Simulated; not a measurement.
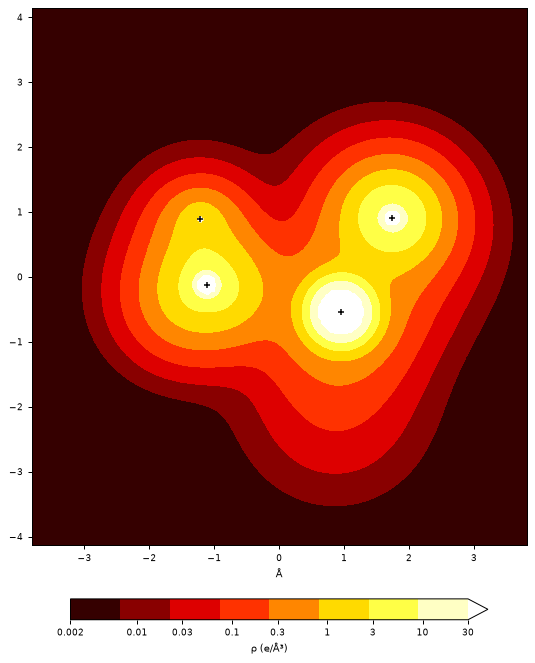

The total electron density on a plane through atoms (crosses mark nuclei in the plane).

Computed with isolated molecule in a Gaussian basis; Kohn-Sham density functional theory, functional PBE0.

Candidates:
A. ClFGeH3NO
B. FPSbSi (charge −1)
C. CH2F2Si (charge +1, doublet)

Which system is this?

Answer. Candidate A: ClFGeH3NO on the plane of atoms Ge3, N4 and H6, which holds Ge, N, O and H. Ge–O (1.65 Å): the density is about 1.3 e/Å³ at the midpoint. Ge–N (2.11 Å): ρ is about 0.56 e/Å³ halfway.

Run times: 3 timed runs behind this (inputs of 4 to 8 atoms) took 25 to 46 s of wall time each, on one thread of AMD EPYC (Zen 3). The hosts were shared with other jobs. The program was a development build.
